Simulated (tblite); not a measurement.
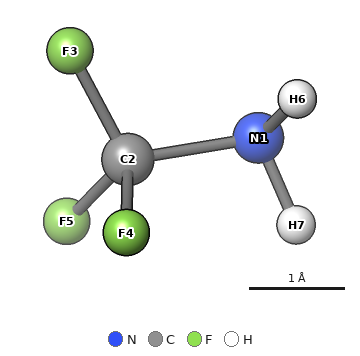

The structure as given in the input (ball-and-stick view, seen at a tilt; atoms are numbered from 1 in the order of the input).

**CH$_{2}$F$_{3}$N: geometry relaxation**

- system: CH$_{2}$F$_{3}$N, SMILES NC(F)(F)F
- method: GFN2-xTB geometry optimisation, gas phase (tblite 0.8.0)

**Input**
```
{"job": {"xc": "GFN2-xTB", "basis": "xTB", "kind": "relax"}, "charge": 0, "multiplicity": 1}
N      0.847400     0.107500    -0.438900
C     -0.521700    -0.016000    -0.016300
F     -1.189700     1.105300    -0.250300
F     -0.528500    -0.244700     1.309500
F     -1.111700    -1.051700    -0.623200
H      1.218300     0.849300     0.136100
H      1.289300    -0.744800    -0.144000
```

The first line tells a small driver script what to run in tblite; the rest is the geometry in Å.

Hardware: 1 CPU thread, shared host.

Launch command:
```bash
OMP_NUM_THREADS=1 python <driver script> task.json out
```

**Output**
```
step      E/eV     max force
  0    -551.89655    1.829
  1    -551.95995    0.695
  2    -551.98208    0.545
  3    -552.01173    0.742
  4    -552.03366    0.681
  5    -552.05197    0.375
  6    -552.06217    0.295
  7    -552.06790    0.198
  8    -552.07068    0.143
  9    -552.07157    0.061
 10    -552.07191    0.059
 11    -552.07214    0.045
 12    -552.07226    0.028
 13    -552.07226    0.028
 14    -552.07229    0.016
 15    -552.07231    0.010
 16    -552.07231    0.010
 17    -552.07232    0.005
 18    -552.07232    0.003
```

**Trajectory as extended XYZ (Å, eV, eV/Å), 12 frames, from step=0 to step=18**
```
7
Properties=species:S:1:pos:R:3:forces:R:3 step=0 energy=-551.89655
N     0.8474    0.1075   -0.4389   -1.3330   0.0710   0.3460
C    -0.5217   -0.0160   -0.0163    1.6430  -0.0630  -0.8020
F    -1.1897    1.1053   -0.2503   -0.2510  -0.2610   0.0550
F    -0.5285   -0.2447    1.3095   -0.7940  -0.1260   0.4560
F    -1.1117   -1.0517   -0.6232   -0.1130   0.4480   0.2930
H     1.2183    0.8493    0.1361    0.3890   0.3800  -0.1530
H     1.2893   -0.7448   -0.1440    0.4590  -0.4490  -0.1970
7
Properties=species:S:1:pos:R:3:forces:R:3 step=1 energy=-551.95995
N     0.8284    0.1085   -0.4340    0.2260  -0.1470   0.3900
C    -0.4982   -0.0169   -0.0277    0.1980   0.0250  -0.0760
F    -1.1933    1.1016   -0.2495   -0.0580  -0.3290   0.0410
F    -0.5399   -0.2465    1.3160   -0.6590  -0.0830   0.2030
F    -1.1134   -1.0453   -0.6190   -0.0250   0.3250   0.1820
H     1.2238    0.8548    0.1339    0.1830   0.1430  -0.3490
H     1.2959   -0.7512   -0.1468    0.1340   0.0660  -0.3920
7
Properties=species:S:1:pos:R:3:forces:R:3 step=3 energy=-552.01173
N     0.8340    0.1040   -0.4119    0.2410  -0.0030   0.0080
C    -0.4816   -0.0165   -0.0297   -0.4410  -0.0200   0.5960
F    -1.1978    1.0823   -0.2477    0.0370   0.1170  -0.0540
F    -0.5860   -0.2521    1.3300   -0.3020  -0.0090  -0.0360
F    -1.1158   -1.0257   -0.6084    0.0030  -0.1780  -0.1420
H     1.2397    0.8680    0.1119    0.2350   0.1830  -0.1630
H     1.3109   -0.7550   -0.1713    0.2270  -0.0910  -0.2100
7
Properties=species:S:1:pos:R:3:forces:R:3 step=4 energy=-552.03366
N     0.8399    0.1014   -0.3990   -0.0160   0.0500   0.0410
C    -0.4795   -0.0168   -0.0186   -0.4090  -0.0700   0.5400
F    -1.1999    1.0742   -0.2478    0.0800   0.3140  -0.0540
F    -0.6193   -0.2555    1.3376   -0.1130   0.0190  -0.0690
F    -1.1172   -1.0185   -0.6054    0.0610  -0.3320  -0.2050
H     1.2544    0.8800    0.0960    0.1960   0.0690  -0.1280
H     1.3250   -0.7598   -0.1898    0.2010  -0.0500  -0.1250
7
Properties=species:S:1:pos:R:3:forces:R:3 step=6 energy=-552.06217
N     0.8411    0.0975   -0.3721   -0.2540  -0.0090   0.1500
C    -0.4884   -0.0210    0.0133   -0.0820  -0.0340  -0.0540
F    -1.1981    1.0765   -0.2490    0.1550   0.2030   0.0400
F    -0.6744   -0.2601    1.3481    0.0090   0.0120   0.0330
F    -1.1142   -1.0214   -0.6081    0.1670  -0.1840  -0.0440
H     1.2844    0.8979    0.0647    0.0140  -0.1460  -0.0930
H     1.3531   -0.7646   -0.2239   -0.0090   0.1590  -0.0310
7
Properties=species:S:1:pos:R:3:forces:R:3 step=8 energy=-552.07068
N     0.8306    0.0954   -0.3585   -0.0480  -0.0020   0.0070
C    -0.4972   -0.0235    0.0211    0.0790   0.0130  -0.1180
F    -1.1891    1.0876   -0.2471    0.0730  -0.0110   0.0510
F    -0.6897   -0.2607    1.3525   -0.0680  -0.0070   0.0430
F    -1.1044   -1.0322   -0.6114    0.0820   0.0090   0.0530
H     1.2932    0.8958    0.0515   -0.0570  -0.0550  -0.0280
H     1.3599   -0.7574   -0.2351   -0.0610   0.0530  -0.0070
7
Properties=species:S:1:pos:R:3:forces:R:3 step=9 energy=-552.07157
N     0.8282    0.0951   -0.3569    0.0210  -0.0040  -0.0430
C    -0.4972   -0.0236    0.0199    0.0430   0.0090  -0.0210
F    -1.1861    1.0891   -0.2458    0.0390  -0.0150   0.0320
F    -0.6928   -0.2609    1.3538   -0.0610  -0.0040   0.0060
F    -1.1012   -1.0338   -0.6109    0.0450   0.0100   0.0350
H     1.2931    0.8942    0.0493   -0.0430   0.0040  -0.0030
H     1.3595   -0.7553   -0.2365   -0.0440   0.0000  -0.0060
7
Properties=species:S:1:pos:R:3:forces:R:3 step=11 energy=-552.07214
N     0.8279    0.0951   -0.3575    0.0220   0.0040  -0.0320
C    -0.4954   -0.0234    0.0197   -0.0070  -0.0020   0.0440
F    -1.1829    1.0895   -0.2438    0.0080   0.0140   0.0040
F    -0.6986   -0.2612    1.3548   -0.0100   0.0020  -0.0200
F    -1.0975   -1.0344   -0.6092    0.0110  -0.0160  -0.0020
H     1.2918    0.8944    0.0473   -0.0140   0.0310   0.0090
H     1.3581   -0.7550   -0.2384   -0.0100  -0.0340  -0.0020
7
Properties=species:S:1:pos:R:3:forces:R:3 step=13 energy=-552.07226
N     0.8283    0.0951   -0.3584    0.0050   0.0070  -0.0060
C    -0.4949   -0.0234    0.0203   -0.0100  -0.0040   0.0250
F    -1.1818    1.0898   -0.2431    0.0020   0.0160  -0.0020
F    -0.7004   -0.2612    1.3546    0.0070   0.0020  -0.0110
F    -1.0962   -1.0348   -0.6087    0.0030  -0.0150  -0.0080
H     1.2910    0.8951    0.0470   -0.0060   0.0210   0.0040
H     1.3573   -0.7556   -0.2389   -0.0010  -0.0280  -0.0020
7
Properties=species:S:1:pos:R:3:forces:R:3 step=14 energy=-552.07229
N     0.8284    0.0953   -0.3585    0.0040  -0.0030   0.0000
C    -0.4950   -0.0235    0.0207   -0.0020  -0.0010   0.0070
F    -1.1818    1.0900   -0.2431    0.0040   0.0090   0.0000
F    -0.7003   -0.2612    1.3545    0.0050   0.0010  -0.0050
F    -1.0962   -1.0351   -0.6088    0.0050  -0.0080  -0.0030
H     1.2909    0.8954    0.0470   -0.0070   0.0140   0.0020
H     1.3573   -0.7560   -0.2389   -0.0080  -0.0130  -0.0030
7
Properties=species:S:1:pos:R:3:forces:R:3 step=16 energy=-552.07231
N     0.8286    0.0952   -0.3584   -0.0010  -0.0030   0.0050
C    -0.4951   -0.0235    0.0210    0.0050   0.0020  -0.0090
F    -1.1816    1.0904   -0.2431    0.0050  -0.0020   0.0020
F    -0.7000   -0.2612    1.3542    0.0010  -0.0010   0.0030
F    -1.0959   -1.0354   -0.6089    0.0060   0.0020   0.0020
H     1.2904    0.8961    0.0471   -0.0070   0.0010  -0.0010
H     1.3569   -0.7567   -0.2390   -0.0090   0.0010  -0.0020
7
Properties=species:S:1:pos:R:3:forces:R:3 step=18 energy=-552.07232
N     0.8287    0.0952   -0.3581   -0.0010  -0.0010  -0.0010
C    -0.4949   -0.0234    0.0208    0.0010   0.0000   0.0000
F    -1.1811    1.0906   -0.2430    0.0010  -0.0020   0.0000
F    -0.6998   -0.2612    1.3542   -0.0010   0.0000   0.0010
F    -1.0954   -1.0356   -0.6089    0.0020   0.0020   0.0000
H     1.2898    0.8965    0.0471   -0.0010  -0.0010   0.0000
H     1.3562   -0.7572   -0.2392   -0.0020   0.0020   0.0000
```

**Summary**

```json
{"quantity": "outcome", "value": "converged"}
{"quantity": "total energy", "value": "−552.0723 eV"}
{"quantity": "peak memory", "value": "0.18 GiB"}
```

Time and hardware: the GFN2-xTB geometry optimisation behind this (7 atoms in its input) needed 0.06 s (wall time) on one thread of Arm Neoverse V2. The machine was shared, so the time is rough.
